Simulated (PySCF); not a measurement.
**C3H8O2Si2 (SMILES C=C[SiH2]O[SiH2]C=O): density, localisation and related maps**

The calculation's input:

```
{"job": {"xc": "PBE0", "basis": "pcSseg-1", "kind": "nmr", "pop": true}, "charge": 0, "multiplicity": 1}
C      1.618449     1.118053    -0.703389
C      2.095308     0.040437    -0.099378
Si     1.074217    -1.176492     0.912960
O     -0.493120    -0.731445     0.895578
Si    -1.855762     0.091789     0.634968
C     -2.059306     0.183531    -1.272403
O     -2.932434     0.785719    -1.843862
H      2.236191     1.793475    -1.276187
H      0.570228     1.374129    -0.649697
H      3.155289    -0.168294    -0.185310
H      1.465586    -1.159408     2.322655
H      1.092860    -2.513256     0.318384
H     -2.933557    -0.697718     1.220523
H     -1.734734     1.439398     1.184073
H     -1.303628    -0.371930    -1.878005
```

Command:

```sh
OMP_NUM_THREADS=1 python ens_run.py task.json out
```

Geometry: GFN2-xTB.

All numbers below come from PBE0/pcSseg-1, SCF density, gas phase, non-relativistic in PySCF 2.14.0.

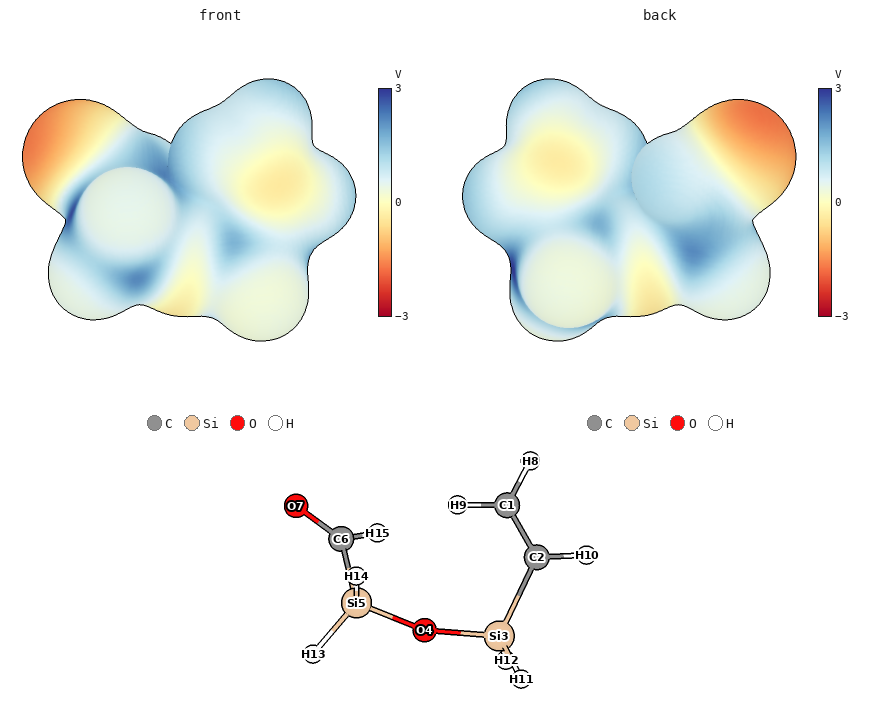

Figure 1. The molecular electrostatic potential painted on the density surface at 0.004 e/bohr³, seen from the front and from behind; red is negative and blue positive. The bare structure is drawn below in the same view.

### Where is the surface potential most negative and most positive?

The most negative region (about −1.7 V) lies over O7, the most positive (about +2.6 V) over Si3 and Si5. O7 is a likely acceptor of a hydrogen bond.

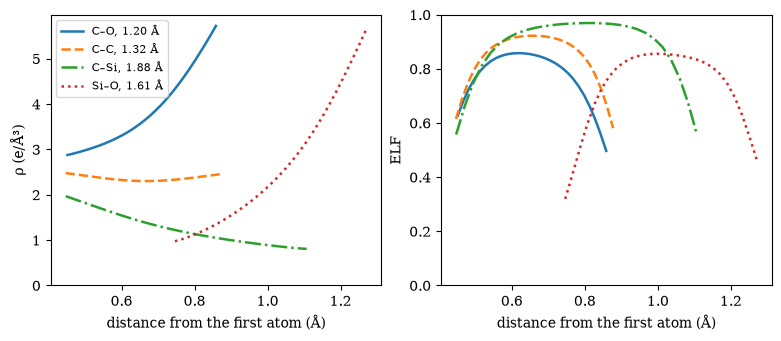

Figure 2. Electron density and ELF along straight lines between neighbouring atoms. The curves leave out the atomic cores.

### What kind of bonding do the profiles show?

C–O (1.20 Å): the density is about 3.3 e/Å³ at the midpoint; the ELF peaks at about 0.85 between the atoms (a short, multiple covalent bond).
C–C (1.32 Å): the density is about 2.3 e/Å³ at the midpoint; the ELF peaks at about 0.90 between the atoms; a short, multiple covalent bond.
C–Si (1.88 Å): ρ is about 0.95 e/Å³ halfway; the ELF peaks at about 0.95 between the atoms; localised, covalent bonding.
Si–O (1.61 Å): ρ is about 1.1 e/Å³ halfway; the ELF peaks at about 0.85 between the atoms, as expected for a short, strongly polar bond.

Time and hardware: the PBE0/pcSseg-1 NMR shielding run behind this (15 atoms in its input) needed 24 s of wall time on one thread of Arm Neoverse V2, with a peak memory of 0.78 GiB. The host was shared, so the time is rough.
